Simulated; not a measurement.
A series of calculations on SiNH5OF

## 1. Relaxation

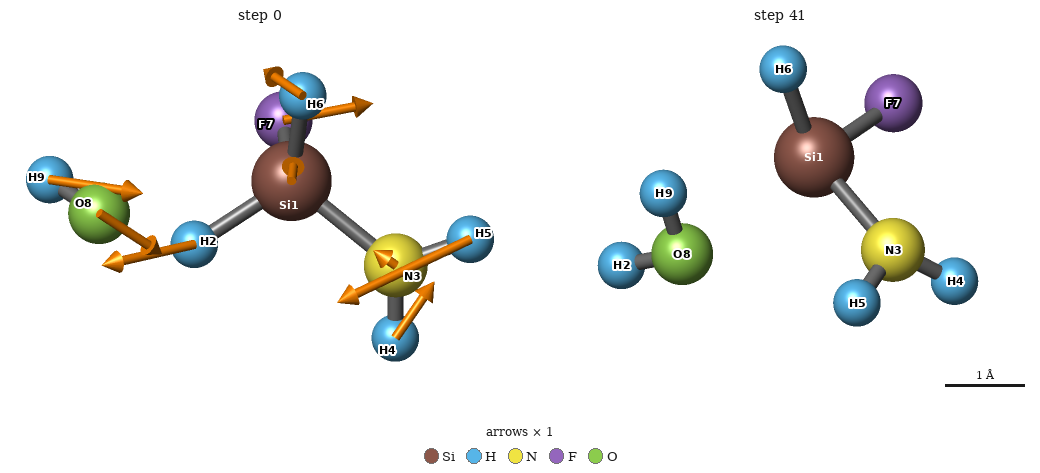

The structure of SiNH5OF (multiplicity 2) before (left) and after (right) a relaxation, at one scale. The orange arrows give the displacements, at their true length.

Style: ball-and-stick. Shown at a tilt.

The run was meant to prepare an end point of a later path (reaction) calculation, from a guessed geometry; whether the relaxed structure still is that end point isn't judged here.

All numbers below come from an electronic-structure code, UKS PBE0/def2-SVP. (collinear spin; force threshold 0.03 eV/Å; at most 50 steps)

Question: Summarise the run.

Answer: The largest move after the best rigid fit is that of H5, 1.95 Å. Largest moves by element: H 1.95 Å, F 1.18 Å, O 1.11 Å, Si 0.61 Å, N 0.36 Å. Near-neighbour distances that change, for instance: Si1–H2 1.473 → 3.084 Å, H2–O8 2.211 → 0.964 Å, Si1–H6 1.484 → 1.509 Å, Si1–N3 1.705 → 1.725 Å. New bonds form, among them: H2–O8 (2.21 → 0.96 Å). Bonds break, among them: Si1–H2 (1.47 → 3.08 Å). Among the angles between lasting bonds that change: N3–Si1–F7 114.6° → 103.5°, Si1–N3–H5 122.1° → 117.4°, Si1–N3–H4 122.0° → 118.8°. After 36 accepted moves (41 points after the start) the energy has fallen by 114.9 kJ/mol. The largest force component goes from 0.33 to 0.022 eV/Å. The line search rejected the trial steps at points 5, 8, 16, 36, 40 of the run, counted from 0. The run took 2 min on 2 threads of Arm Neoverse V2 (shared host), peak memory 0.23 GiB.

Limits of the set-up: the start holds two separate molecules, 2.2 Å apart at their closest, whose relative position is a soft coordinate and is computed without a dispersion correction.

## 2. Relaxation

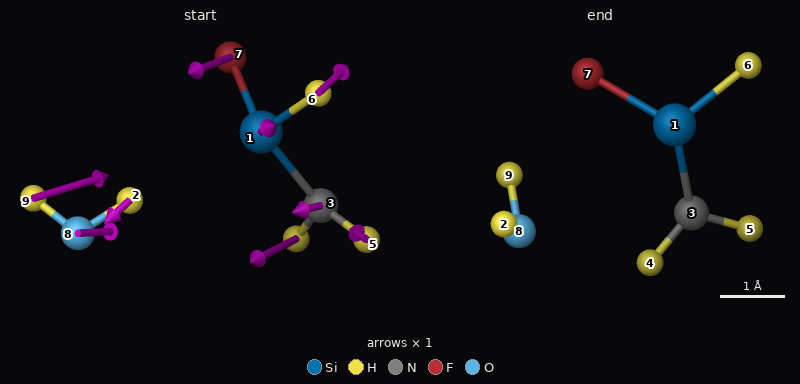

The structure of SiNH$_{5}$OF (multiplicity 2) before (left) and after (right) a relaxation, at one scale. The purple arrows give the displacements, at their true length.

Style: ball-and-stick. Shown at a tilt.

The run was meant to prepare an end point of a later path (reaction) calculation, from a guessed geometry; whether the relaxed structure still is that end point isn't judged here.

Theory: UKS PBE0/def2-SVP. Set-up: collinear spin; force threshold 0.03 eV/Å; at most 50 steps.

**Summarise the run.**

Over 24 accepted moves (26 points after the start) the energy falls by 0.347 eV. The largest force component goes from 0.78 to 0.016 eV/Å. The line search rejected the trial steps at points 7, 15 of the run, counted from 0. The largest move after the best rigid fit is that of H9, 1.56 Å. By element the largest moves are H 1.56 Å, F 1.22 Å, O 1.15 Å, N 0.59 Å, Si 0.52 Å. Among the contacts that change: Si1–F7 1.633 → 1.657 Å, H2–O8 0.985 → 0.963 Å, Si1–N3 1.716 → 1.709 Å. Among the angles between lasting bonds that change: Si1–N3–H5 119.6° → 122.8°, Si1–N3–H4 121.7° → 118.5°, H4–N3–H5 111.7° → 114.6°. Cost: 74 s on 2 threads of Arm Neoverse V2, with other jobs on the host, peak memory 0.21 GiB.

Limits of the set-up: the start holds two separate molecules, 2.7 Å apart at their closest, whose relative position is a soft coordinate and is computed without a dispersion correction.

## 3. Path

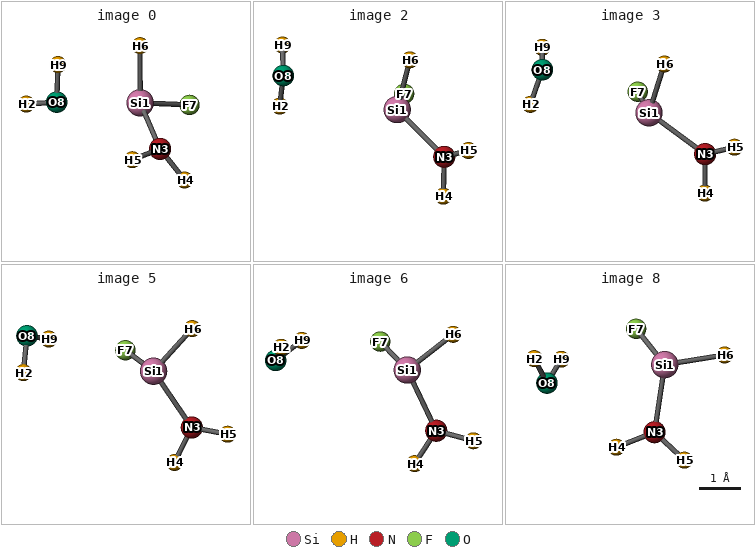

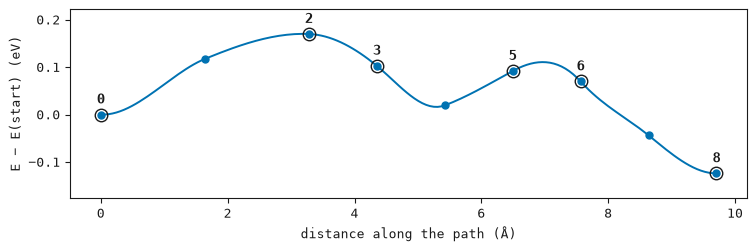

A search for the minimum-energy path of SiNH$_{5}$OF (multiplicity 2), made up at the start of SiNH3F and H₂O by the nudged elastic band. Images are numbered from 0 (start) to 8 (end). Style: ball-and-stick. Shown at a tilt.

Method: UKS PBE0/def2-SVP. Settings: 7 movable images; climbing image; force threshold 0.05 eV/Å; iteration limit 52; starting path through a guess of the saddle point.

**What happens along the path, and what is the barrier?**

The highest point, image 2, lies 0.170 eV above the start and 0.294 eV above the end; the end is at −0.124 eV relative to the start. The profile has 2 maxima (images 2, 5) with a dip at image 4 (+0.019 eV), so the process runs in steps. The path has more than one stage, and so few images may leave a stage unresolved. No bond forms or breaks between the ends. Bond angles that change up to the highest image, for instance: N3–Si1–F7 103.5° → 111.2°, N3–Si1–H6 111.9° → 105.5°. The band converged in 33 iterations. The largest component of the band force went from 73 to 0.049 eV/Å. The climbing image converged on the top of the path. Its vibrational analysis gives one imaginary mode (56i cm⁻¹), as a transition state must have.

Limits of the set-up: the start holds two separate molecules, 2.3 Å apart at their closest, whose relative position is a soft coordinate and is computed without a dispersion correction.

Cost: 8.7 min on 2 threads of Arm Neoverse V2 (shared host), peak memory 0.22 GiB.
